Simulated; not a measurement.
## Molecular dynamics of SiH5OF (part 1 of 5)

System: SiH5OF.
Method: RKS B3LYP/6-31G*.

It belongs to a series of runs on one base structure; here: dynamics from the highest image of the converged band.

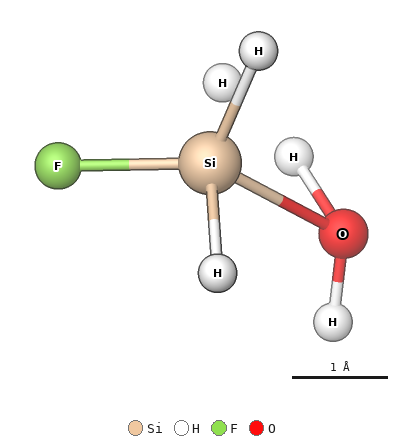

Fig. 1: The structure as given in the input (ball-and-stick view, seen at a tilt). Bond lengths as drawn: F–Si 1.62 Å, H–O 0.97 to 1.17 Å, H–Si 1.48 to 1.49 Å and O–Si 1.90 Å.

### Input
```yaml
crystal:
  periodic: [false, false, false]
  atoms:
    - { symbol: Si, position_ang: [-0.226232, 0.067976, -0.136149] }
    - { symbol: H, position_ang: [-0.117835, 0.560655, 1.544645] }
    - { symbol: F, position_ang: [1.218528, -0.635533, 0.091349] }
    - { symbol: H, position_ang: [-0.199492, 1.478004, -0.582195] }
    - { symbol: H, position_ang: [-0.686317, -0.746304, -1.30144] }
    - { symbol: O, position_ang: [-1.869392, -0.269997, 0.74559] }
    - { symbol: H, position_ang: [-2.140933, -1.204145, 0.80534] }
    - { symbol: H, position_ang: [-1.117927, 0.119643, 1.553359] }
basis:
  gaussian: { orbitals: "6-31G*" }
hamiltonian:
  xc: b3lyp
md:
  timestep: 0.5
  n_steps: 200
  ensemble: nve
  temperature: 300.0
  initial_velocities: maxwell_boltzmann
  seed: 2654
```

Launch command:
```bash
dft run input.yaml --threads 1 --pin off --max-ram 2048MiB --backend cpu --events-out ev --progress --plain --runs-dir out
```

### What the program printed
```
Engine: dft, aarch64-unknown-linux-gnu
Functional definition: B3LYP
  parameter a0 = 0.2
  parameter ax = 0.72
  parameter ac = 0.81
  exchange = (1 - a0 - ax)*slater_x + ax*b88_x + a0*exact_x
  correlation = (1 - ac)*vwn_rpa_c + ac*lyp_c
619 factors; integrals over basis functions are off by at most 6.3e-4 eV
mean field evaluation 1: about -12718.1659 eV, gradient 5.1e1 eV
mean field evaluation 2: about -12710.3070 eV, gradient 8.5e1 eV
mean field evaluation 4: about -12722.2115 eV, gradient 3.3e0 eV
mean field evaluation 8: about -12722.2439 eV, gradient 2.1e-2 eV
mean field -12722.24390906 eV, -467.5338402114 hartree, gradient 1.1e-5 eV, S^2 0.000000; 0 other end points of the search recorded, 0 dependent functions left out
the calculation of the forces begins
reference -12722.24411390 eV, -467.5338477391 hartree; 18, 18 occupied and 41, 41 virtual orbitals, 619 factors
md step     0: t =     0.00 fs  T =   300.0 K  F+E_penalty+E_count = -12722.24390906 eV  E_kin = 0.232668 eV  conserved = -12722.01124107 eV  (23 SCF iters)
these checks for a lower state are left out or cut short: starts, cluster_reference, orbital_swaps, neighbouring_geometries, increment
619 factors; integrals over basis functions are off by at most 6.3e-4 eV
mean field evaluation 16: about -12722.2258 eV, gradient 2.1e-3 eV
mean field -12722.24099843 eV, -467.5337332478 hartree, gradient 5.6e-5 eV, S^2 0.000000; 0 other end points of the search recorded, 0 dependent functions left out
the calculation of the forces begins
reference -12722.24120330 eV, -467.5337407763 hartree; 18, 18 occupied and 41, 41 virtual orbitals, 619 factors
md step     1: t =     0.50 fs  T =   296.3 K  F+E_penalty+E_count = -12722.24099843 eV  E_kin = 0.229789 eV  conserved = -12722.01120989 eV  (24 SCF iters)
[... from here on the SCF iterations and repeated set-up lines of each step are left out, up to the last step ...]
md step     2: t =     1.00 fs  T =   285.5 K  F+E_penalty+E_count = -12722.23254926 eV  E_kin = 0.221400 eV  conserved = -12722.01114886 eV  (24 SCF iters)
md step     3: t =     1.50 fs  T =   268.7 K  F+E_penalty+E_count = -12722.21949146 eV  E_kin = 0.208422 eV  conserved = -12722.01106934 eV  (24 SCF iters)
md step     4: t =     2.00 fs  T =   247.7 K  F+E_penalty+E_count = -12722.20306728 eV  E_kin = 0.192086 eV  conserved = -12722.01098164 eV  (24 SCF iters)
md step     5: t =     2.50 fs  T =   224.1 K  F+E_penalty+E_count = -12722.18466751 eV  E_kin = 0.173774 eV  conserved = -12722.01089396 eV  (24 SCF iters)
md step     6: t =     3.00 fs  T =   199.7 K  F+E_penalty+E_count = -12722.16569636 eV  E_kin = 0.154884 eV  conserved = -12722.01081267 eV  (24 SCF iters)
md step     7: t =     3.50 fs  T =   176.3 K  F+E_penalty+E_count = -12722.14746419 eV  E_kin = 0.136721 eV  conserved = -12722.01074299 eV  (23 SCF iters)
md step     8: t =     4.00 fs  T =   155.3 K  F+E_penalty+E_count = -12722.13109880 eV  E_kin = 0.120410 eV  conserved = -12722.01068925 eV  (23 SCF iters)
md step     9: t =     4.50 fs  T =   137.7 K  F+E_penalty+E_count = -12722.11747002 eV  E_kin = 0.106814 eV  conserved = -12722.01065554 eV  (23 SCF iters)
md step    10: t =     5.00 fs  T =   124.4 K  F+E_penalty+E_count = -12722.10712737 eV  E_kin = 0.096483 eV  conserved = -12722.01064401 eV  (23 SCF iters)
md step    11: t =     5.50 fs  T =   115.5 K  F+E_penalty+E_count = -12722.10026597 eV  E_kin = 0.089612 eV  conserved = -12722.01065440 eV  (23 SCF iters)
md step    12: t =     6.00 fs  T =   111.0 K  F+E_penalty+E_count = -12722.09673317 eV  E_kin = 0.086050 eV  conserved = -12722.01068316 eV  (23 SCF iters)
md step    13: t =     6.50 fs  T =   110.1 K  F+E_penalty+E_count = -12722.09608901 eV  E_kin = 0.085366 eV  conserved = -12722.01072322 eV  (23 SCF iters)
md step    14: t =     7.00 fs  T =   112.1 K  F+E_penalty+E_count = -12722.09772202 eV  E_kin = 0.086957 eV  conserved = -12722.01076461 eV  (23 SCF iters)
md step    15: t =     7.50 fs  T =   116.3 K  F+E_penalty+E_count = -12722.10100839 eV  E_kin = 0.090212 eV  conserved = -12722.01079632 eV  (25 SCF iters)
md step    16: t =     8.00 fs  T =   122.1 K  F+E_penalty+E_count = -12722.10548596 eV  E_kin = 0.094677 eV  conserved = -12722.01080873 eV  (25 SCF iters)
md step    17: t =     8.50 fs  T =   129.2 K  F+E_penalty+E_count = -12722.11100270 eV  E_kin = 0.100206 eV  conserved = -12722.01079653 eV  (25 SCF iters)
md step    18: t =     9.00 fs  T =   138.0 K  F+E_penalty+E_count = -12722.11779513 eV  E_kin = 0.107034 eV  conserved = -12722.01076106 eV  (25 SCF iters)
md step    19: t =     9.50 fs  T =   149.2 K  F+E_penalty+E_count = -12722.12646268 eV  E_kin = 0.115752 eV  conserved = -12722.01071105 eV  (23 SCF iters)
md step    20: t =    10.00 fs  T =   164.0 K  F+E_penalty+E_count = -12722.13782869 eV  E_kin = 0.127168 eV  conserved = -12722.01066064 eV  (24 SCF iters)
md step    21: t =    10.50 fs  T =   183.2 K  F+E_penalty+E_count = -12722.15271668 eV  E_kin = 0.142090 eV  conserved = -12722.01062627 eV  (24 SCF iters)
md step    22: t =    11.00 fs  T =   207.7 K  F+E_penalty+E_count = -12722.17169947 eV  E_kin = 0.161079 eV  conserved = -12722.01062092 eV  (25 SCF iters)
md step    23: t =    11.50 fs  T =   237.6 K  F+E_penalty+E_count = -12722.19490047 eV  E_kin = 0.184251 eV  conserved = -12722.01064989 eV  (24 SCF iters)
md step    24: t =    12.00 fs  T =   272.3 K  F+E_penalty+E_count = -12722.22191227 eV  E_kin = 0.211204 eV  conserved = -12722.01070865 eV  (24 SCF iters)
md step    25: t =    12.50 fs  T =   310.8 K  F+E_penalty+E_count = -12722.25186312 eV  E_kin = 0.241079 eV  conserved = -12722.01078445 eV  (24 SCF iters)
md step    26: t =    13.00 fs  T =   351.7 K  F+E_penalty+E_count = -12722.28360951 eV  E_kin = 0.272749 eV  conserved = -12722.01086013 eV  (24 SCF iters)
md step    27: t =    13.50 fs  T =   393.4 K  F+E_penalty+E_count = -12722.31599214 eV  E_kin = 0.305072 eV  conserved = -12722.01092018 eV  (24 SCF iters)
md step    28: t =    14.00 fs  T =   434.7 K  F+E_penalty+E_count = -12722.34806800 eV  E_kin = 0.337112 eV  conserved = -12722.01095632 eV  (24 SCF iters)
md step    29: t =    14.50 fs  T =   474.8 K  F+E_penalty+E_count = -12722.37924178 eV  E_kin = 0.368273 eV  conserved = -12722.01096913 eV  (24 SCF iters)
md step    30: t =    15.00 fs  T =   513.6 K  F+E_penalty+E_count = -12722.40926371 eV  E_kin = 0.398296 eV  conserved = -12722.01096740 eV  (24 SCF iters)
md step    31: t =    15.50 fs  T =   550.8 K  F+E_penalty+E_count = -12722.43811453 eV  E_kin = 0.427153 eV  conserved = -12722.01096171 eV  (24 SCF iters)
md step    32: t =    16.00 fs  T =   586.5 K  F+E_penalty+E_count = -12722.46585980 eV  E_kin = 0.454901 eV  conserved = -12722.01095913 eV  (24 SCF iters)
md step    33: t =    16.50 fs  T =   621.0 K  F+E_penalty+E_count = -12722.49256101 eV  E_kin = 0.481602 eV  conserved = -12722.01095905 eV  (23 SCF iters)
md step    34: t =    17.00 fs  T =   654.2 K  F+E_penalty+E_count = -12722.51829411 eV  E_kin = 0.507339 eV  conserved = -12722.01095503 eV  (24 SCF iters)
md step    35: t =    17.50 fs  T =   686.4 K  F+E_penalty+E_count = -12722.54324659 eV  E_kin = 0.532307 eV  conserved = -12722.01093996 eV  (24 SCF iters)
md step    36: t =    18.00 fs  T =   718.1 K  F+E_penalty+E_count = -12722.56781063 eV  E_kin = 0.556898 eV  conserved = -12722.01091279 eV  (24 SCF iters)
md step    37: t =    18.50 fs  T =   750.0 K  F+E_penalty+E_count = -12722.59258294 eV  E_kin = 0.581703 eV  conserved = -12722.01087980 eV  (24 SCF iters)
md step    38: t =    19.00 fs  T =   783.2 K  F+E_penalty+E_count = -12722.61824545 eV  E_kin = 0.607392 eV  conserved = -12722.01085349 eV  (24 SCF iters)
md step    39: t =    19.50 fs  T =   818.1 K  F+E_penalty+E_count = -12722.64536176 eV  E_kin = 0.634517 eV  conserved = -12722.01084483 eV  (24 SCF iters)
md step    40: t =    20.00 fs  T =   855.3 K  F+E_penalty+E_count = -12722.67418039 eV  E_kin = 0.663319 eV  conserved = -12722.01086098 eV  (24 SCF iters)
md step    41: t =    20.50 fs  T =   894.3 K  F+E_penalty+E_count = -12722.70451348 eV  E_kin = 0.693612 eV  conserved = -12722.01090149 eV  (24 SCF iters)
md step    42: t =    21.00 fs  T =   934.5 K  F+E_penalty+E_count = -12722.73573868 eV  E_kin = 0.724781 eV  conserved = -12722.01095747 eV  (23 SCF iters)
md step    43: t =    21.50 fs  T =   974.7 K  F+E_penalty+E_count = -12722.76692825 eV  E_kin = 0.755913 eV  conserved = -12722.01101560 eV  (23 SCF iters)
md step    44: t =    22.00 fs  T =  1013.5 K  F+E_penalty+E_count = -12722.79706377 eV  E_kin = 0.786003 eV  conserved = -12722.01106081 eV  (23 SCF iters)
md step    45: t =    22.50 fs  T =  1049.8 K  F+E_penalty+E_count = -12722.82528233 eV  E_kin = 0.814202 eV  conserved = -12722.01108069 eV  (23 SCF iters)
md step    46: t =    23.00 fs  T =  1083.1 K  F+E_penalty+E_count = -12722.85108545 eV  E_kin = 0.840016 eV  conserved = -12722.01106941 eV  (23 SCF iters)
md step    47: t =    23.50 fs  T =  1113.3 K  F+E_penalty+E_count = -12722.87444487 eV  E_kin = 0.863414 eV  conserved = -12722.01103094 eV  (23 SCF iters)
md step    48: t =    24.00 fs  T =  1140.8 K  F+E_penalty+E_count = -12722.89576127 eV  E_kin = 0.884784 eV  conserved = -12722.01097756 eV  (23 SCF iters)
md step    49: t =    24.50 fs  T =  1166.6 K  F+E_penalty+E_count = -12722.91569337 eV  E_kin = 0.904769 eV  conserved = -12722.01092443 eV  (23 SCF iters)
md step    50: t =    25.00 fs  T =  1191.5 K  F+E_penalty+E_count = -12722.93493816 eV  E_kin = 0.924055 eV  conserved = -12722.01088317 eV  (23 SCF iters)
md step    51: t =    25.50 fs  T =  1216.2 K  F+E_penalty+E_count = -12722.95406193 eV  E_kin = 0.943205 eV  conserved = -12722.01085734 eV  (23 SCF iters)
md step    52: t =    26.00 fs  T =  1241.2 K  F+E_penalty+E_count = -12722.97343947 eV  E_kin = 0.962595 eV  conserved = -12722.01084482 eV  (23 SCF iters)
md step    53: t =    26.50 fs  T =  1266.7 K  F+E_penalty+E_count = -12722.99327525 eV  E_kin = 0.982432 eV  conserved = -12722.01084282 eV  (24 SCF iters)
md step    54: t =    27.00 fs  T =  1293.0 K  F+E_penalty+E_count = -12723.01363543 eV  E_kin = 1.002784 eV  conserved = -12722.01085145 eV  (24 SCF iters)
md step    55: t =    27.50 fs  T =  1319.8 K  F+E_penalty+E_count = -12723.03443773 eV  E_kin = 1.023564 eV  conserved = -12722.01087361 eV  (24 SCF iters)
md step    56: t =    28.00 fs  T =  1346.8 K  F+E_penalty+E_count = -12723.05540334 eV  E_kin = 1.044492 eV  conserved = -12722.01091106 eV  (24 SCF iters)
md step    57: t =    28.50 fs  T =  1373.3 K  F+E_penalty+E_count = -12723.07602271 eV  E_kin = 1.065061 eV  conserved = -12722.01096147 eV  (24 SCF iters)
md step    58: t =    29.00 fs  T =  1398.4 K  F+E_penalty+E_count = -12723.09558319 eV  E_kin = 1.084565 eV  conserved = -12722.01101808 eV  (24 SCF iters)
md step    59: t =    29.50 fs  T =  1421.2 K  F+E_penalty+E_count = -12723.11327084 eV  E_kin = 1.102200 eV  conserved = -12722.01107074 eV  (24 SCF iters)
md step    60: t =    30.00 fs  T =  1440.5 K  F+E_penalty+E_count = -12723.12832397 eV  E_kin = 1.117215 eV  conserved = -12722.01110901 eV  (24 SCF iters)
md step    61: t =    30.50 fs  T =  1455.8 K  F+E_penalty+E_count = -12723.14019554 eV  E_kin = 1.129071 eV  conserved = -12722.01112450 eV  (24 SCF iters)
md step    62: t =    31.00 fs  T =  1466.8 K  F+E_penalty+E_count = -12723.14868557 eV  E_kin = 1.137573 eV  conserved = -12722.01111293 eV  (24 SCF iters)
md step    63: t =    31.50 fs  T =  1473.7 K  F+E_penalty+E_count = -12723.15401018 eV  E_kin = 1.142935 eV  conserved = -12722.01107561 eV  (24 SCF iters)
md step    64: t =    32.00 fs  T =  1477.3 K  F+E_penalty+E_count = -12723.15678049 eV  E_kin = 1.145760 eV  conserved = -12722.01102045 eV  (24 SCF iters)
md step    65: t =    32.50 fs  T =  1478.8 K  F+E_penalty+E_count = -12723.15787711 eV  E_kin = 1.146916 eV  conserved = -12722.01096139 eV  (24 SCF iters)
md step    66: t =    33.00 fs  T =  1479.4 K  F+E_penalty+E_count = -12723.15823841 eV  E_kin = 1.147325 eV  conserved = -12722.01091315 eV  (24 SCF iters)
md step    67: t =    33.50 fs  T =  1479.9 K  F+E_penalty+E_count = -12723.15863530 eV  E_kin = 1.147750 eV  conserved = -12722.01088496 eV  (23 SCF iters)
md step    68: t =    34.00 fs  T =  1481.1 K  F+E_penalty+E_count = -12723.15953108 eV  E_kin = 1.148655 eV  conserved = -12722.01087648 eV  (23 SCF iters)
md step    69: t =    34.50 fs  T =  1483.1 K  F+E_penalty+E_count = -12723.16109325 eV  E_kin = 1.150216 eV  conserved = -12722.01087760 eV  (24 SCF iters)
md step    70: t =    35.00 fs  T =  1486.0 K  F+E_penalty+E_count = -12723.16334145 eV  E_kin = 1.152465 eV  conserved = -12722.01087648 eV  (24 SCF iters)
md step    71: t =    35.50 fs  T =  1489.8 K  F+E_penalty+E_count = -12723.16632285 eV  E_kin = 1.155455 eV  conserved = -12722.01086776 eV  (24 SCF iters)
md step    72: t =    36.00 fs  T =  1494.8 K  F+E_penalty+E_count = -12723.17019593 eV  E_kin = 1.159342 eV  conserved = -12722.01085441 eV  (24 SCF iters)
md step    73: t =    36.50 fs  T =  1501.3 K  F+E_penalty+E_count = -12723.17518016 eV  E_kin = 1.164335 eV  conserved = -12722.01084563 eV  (24 SCF iters)
md step    74: t =    37.00 fs  T =  1509.3 K  F+E_penalty+E_count = -12723.18141678 eV  E_kin = 1.170567 eV  conserved = -12722.01084971 eV  (23 SCF iters)
md step    75: t =    37.50 fs  T =  1518.9 K  F+E_penalty+E_count = -12723.18884030 eV  E_kin = 1.177971 eV  conserved = -12722.01086920 eV  (23 SCF iters)
md step    76: t =    38.00 fs  T =  1529.5 K  F+E_penalty+E_count = -12723.19713577 eV  E_kin = 1.186236 eV  conserved = -12722.01090015 eV  (23 SCF iters)
md step    77: t =    38.50 fs  T =  1540.6 K  F+E_penalty+E_count = -12723.20579741 eV  E_kin = 1.194863 eV  conserved = -12722.01093422 eV  (23 SCF iters)
md step    78: t =    39.00 fs  T =  1551.5 K  F+E_penalty+E_count = -12723.21425698 eV  E_kin = 1.203295 eV  conserved = -12722.01096194 eV  (24 SCF iters)
md step    79: t =    39.50 fs  T =  1561.5 K  F+E_penalty+E_count = -12723.22203372 eV  E_kin = 1.211059 eV  conserved = -12722.01097513 eV  (24 SCF iters)
md step    80: t =    40.00 fs  T =  1570.3 K  F+E_penalty+E_count = -12723.22886553 eV  E_kin = 1.217897 eV  conserved = -12722.01096882 eV  (24 SCF iters)
md step    81: t =    40.50 fs  T =  1578.0 K  F+E_penalty+E_count = -12723.23479042 eV  E_kin = 1.223848 eV  conserved = -12722.01094269 eV  (24 SCF iters)
md step    82: t =    41.00 fs  T =  1585.0 K  F+E_penalty+E_count = -12723.24015475 eV  E_kin = 1.229252 eV  conserved = -12722.01090232 eV  (24 SCF iters)
md step    83: t =    41.50 fs  T =  1592.0 K  F+E_penalty+E_count = -12723.24553417 eV  E_kin = 1.234677 eV  conserved = -12722.01085737 eV  (24 SCF iters)
md step    84: t =    42.00 fs  T =  1599.8 K  F+E_penalty+E_count = -12723.25158461 eV  E_kin = 1.240765 eV  conserved = -12722.01081991 eV  (24 SCF iters)
md step    85: t =    42.50 fs  T =  1609.2 K  F+E_penalty+E_count = -12723.25886462 eV  E_kin = 1.248066 eV  conserved = -12722.01079883 eV  (23 SCF iters)
md step    86: t =    43.00 fs  T =  1620.6 K  F+E_penalty+E_count = -12723.26769640 eV  E_kin = 1.256898 eV  conserved = -12722.01079803 eV  (24 SCF iters)
md step    87: t =    43.50 fs  T =  1634.0 K  F+E_penalty+E_count = -12723.27810618 eV  E_kin = 1.267291 eV  conserved = -12722.01081525 eV  (24 SCF iters)
md step    88: t =    44.00 fs  T =  1649.1 K  F+E_penalty+E_count = -12723.28985004 eV  E_kin = 1.279005 eV  conserved = -12722.01084504 eV  (24 SCF iters)
md step    89: t =    44.50 fs  T =  1665.4 K  F+E_penalty+E_count = -12723.30248861 eV  E_kin = 1.291607 eV  conserved = -12722.01088166 eV  (23 SCF iters)
md step    90: t =    45.00 fs  T =  1682.1 K  F+E_penalty+E_count = -12723.31547316 eV  E_kin = 1.304553 eV  conserved = -12722.01091976 eV  (24 SCF iters)
md step    91: t =    45.50 fs  T =  1698.5 K  F+E_penalty+E_count = -12723.32823153 eV  E_kin = 1.317278 eV  conserved = -12722.01095325 eV  (24 SCF iters)
md step    92: t =    46.00 fs  T =  1714.0 K  F+E_penalty+E_count = -12723.34026379 eV  E_kin = 1.329288 eV  conserved = -12722.01097537 eV  (24 SCF iters)
md step    93: t =    46.50 fs  T =  1728.1 K  F+E_penalty+E_count = -12723.35124754 eV  E_kin = 1.340267 eV  conserved = -12722.01098034 eV  (23 SCF iters)
md step    94: t =    47.00 fs  T =  1740.9 K  F+E_penalty+E_count = -12723.36112768 eV  E_kin = 1.350162 eV  conserved = -12722.01096537 eV  (24 SCF iters)
md step    95: t =    47.50 fs  T =  1752.6 K  F+E_penalty+E_count = -12723.37015455 eV  E_kin = 1.359221 eV  conserved = -12722.01093323 eV  (24 SCF iters)
md step    96: t =    48.00 fs  T =  1763.8 K  F+E_penalty+E_count = -12723.37884527 eV  E_kin = 1.367955 eV  conserved = -12722.01089025 eV  (24 SCF iters)
md step    97: t =    48.50 fs  T =  1775.5 K  F+E_penalty+E_count = -12723.38788346 eV  E_kin = 1.377039 eV  conserved = -12722.01084445 eV  (23 SCF iters)
md step    98: t =    49.00 fs  T =  1788.6 K  F+E_penalty+E_count = -12723.39798914 eV  E_kin = 1.387186 eV  conserved = -12722.01080352 eV  (24 SCF iters)
md step    99: t =    49.50 fs  T =  1803.9 K  F+E_penalty+E_count = -12723.40979241 eV  E_kin = 1.399019 eV  conserved = -12722.01077384 eV  (24 SCF iters)
md step   100: t =    50.00 fs  T =  1821.9 K  F+E_penalty+E_count = -12723.42372727 eV  E_kin = 1.412967 eV  conserved = -12722.01076041 eV  (24 SCF iters)
md step   101: t =    50.50 fs  T =  1842.8 K  F+E_penalty+E_count = -12723.43994890 eV  E_kin = 1.429182 eV  conserved = -12722.01076682 eV  (24 SCF iters)
md step   102: t =    51.00 fs  T =  1866.4 K  F+E_penalty+E_count = -12723.45828051 eV  E_kin = 1.447487 eV  conserved = -12722.01079374 eV  (23 SCF iters)
md step   103: t =    51.50 fs  T =  1892.0 K  F+E_penalty+E_count = -12723.47821173 eV  E_kin = 1.467375 eV  conserved = -12722.01083683 eV  (24 SCF iters)
md step   104: t =    52.00 fs  T =  1918.7 K  F+E_penalty+E_count = -12723.49897528 eV  E_kin = 1.488088 eV  conserved = -12722.01088693 eV  (24 SCF iters)
md step   105: t =    52.50 fs  T =  1945.4 K  F+E_penalty+E_count = -12723.51970012 eV  E_kin = 1.508767 eV  conserved = -12722.01093274 eV  (24 SCF iters)
md step   106: t =    53.00 fs  T =  1971.0 K  F+E_penalty+E_count = -12723.53959704 eV  E_kin = 1.528632 eV  conserved = -12722.01096508 eV  (23 SCF iters)
md step   107: t =    53.50 fs  T =  1994.9 K  F+E_penalty+E_count = -12723.55810858 eV  E_kin = 1.547129 eV  conserved = -12722.01097986 eV  (24 SCF iters)
md step   108: t =    54.00 fs  T =  2016.6 K  F+E_penalty+E_count = -12723.57497941 eV  E_kin = 1.564002 eV  conserved = -12722.01097722 eV  (24 SCF iters)
md step   109: t =    54.50 fs  T =  2036.3 K  F+E_penalty+E_count = -12723.59025678 eV  E_kin = 1.579298 eV  conserved = -12722.01095880 eV  (24 SCF iters)
md step   110: t =    55.00 fs  T =  2054.4 K  F+E_penalty+E_count = -12723.60426011 eV  E_kin = 1.593334 eV  conserved = -12722.01092654 eV  (23 SCF iters)
md step   111: t =    55.50 fs  T =  2071.6 K  F+E_penalty+E_count = -12723.61753782 eV  E_kin = 1.606653 eV  conserved = -12722.01088476 eV  (24 SCF iters)
md step   112: t =    56.00 fs  T =  2088.7 K  F+E_penalty+E_count = -12723.63078829 eV  E_kin = 1.619946 eV  conserved = -12722.01084208 eV  (24 SCF iters)
md step   113: t =    56.50 fs  T =  2106.7 K  F+E_penalty+E_count = -12723.64471560 eV  E_kin = 1.633905 eV  conserved = -12722.01081106 eV  (24 SCF iters)
```

The B3LYP/6-31G* dynamics run behind this (8 atoms in its input) took 4.7 min on one thread of Arm Neoverse V2, with a peak memory of 0.11 GiB. The host was shared with other jobs. The program was a development build.
